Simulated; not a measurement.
# Electron bands of 1T-MgBr₂ 6 layers

1T-MgBr₂ 6 layers; a = 3.821 Å in the plane. The bands below were computed with PBE (a plane-wave cutoff of 420 eV and 12 × 12 × 1 k-points). Zero is the top of the valence band.

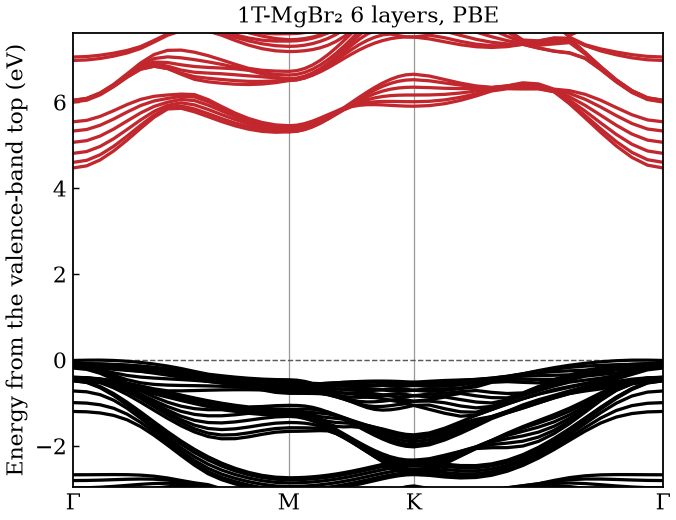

## Exercises

1. Where on the path does the valence band peak?
2. Where does the lowest empty state lie?
3. Is the gap on this path direct, and how large is it?

## Answers

1. Between Γ and M (about 13 % of the way from Γ). Another maximum, between Γ and K (about 6 % of the way from Γ), lies only 1 meV lower.
2. At Γ.
3. It is indirect, but only by 8 meV: 4.47 eV.

PBE as a rule gives too small a gap, so the measured one is probably larger. Spin–orbit coupling isn't included.

Measured cost: 1.8 min on 4 threads of Arm Neoverse V1, shared host (SCF, bands and DOS, PBE-D3(BJ), MgBr2, 18 atoms, k-mesh 12×12×1, cutoff 420 eV).
